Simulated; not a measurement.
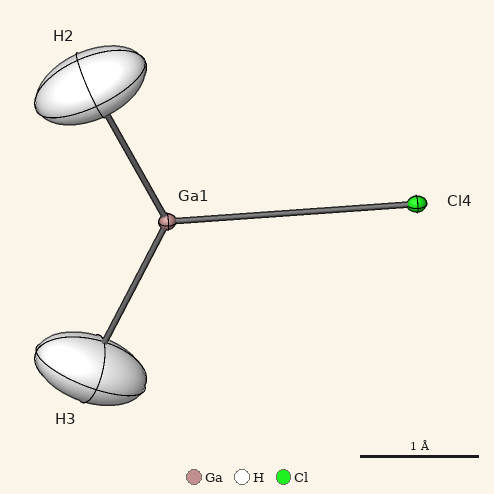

Displacement ellipsoids at the 50 % level, enlarged 2 times, from the internal vibrations of the free molecule (harmonic, no overall translation or rotation; no half-axis is drawn under 0.075 Å). Vibrations computed with RKS PBE0-D4/def2-TZVP. Temperature: 100 K.

Which atom moves most?

H2, H3, with U_eq = 0.0160 Å².

Does H2 move more along its bond or across it?

Across it: the root-mean-square amplitude is 0.090 Å along the bond and up to 0.164 Å across, since bending and torsion are softer than stretching.

List U_eq and the three principal root-mean-square amplitudes for each kind of atom.

| atom | U_eq (Å²) | rms amplitudes (Å) |
| --- | --- | --- |
| Ga1 | 0.00008 | 0.004, 0.004, 0.014 |
| H2, H3 | 0.0160 | 0.090, 0.113, 0.164 |
| Cl4 | 0.00026 | 0.002, 0.005, 0.028 |

The PBE0-D4/def2-TZVP vibrational analysis behind this (4 atoms in its input) took 13 s of wall time on 2 threads of Arm Neoverse V2. The host was shared, so the time is rough. The program was a development build.
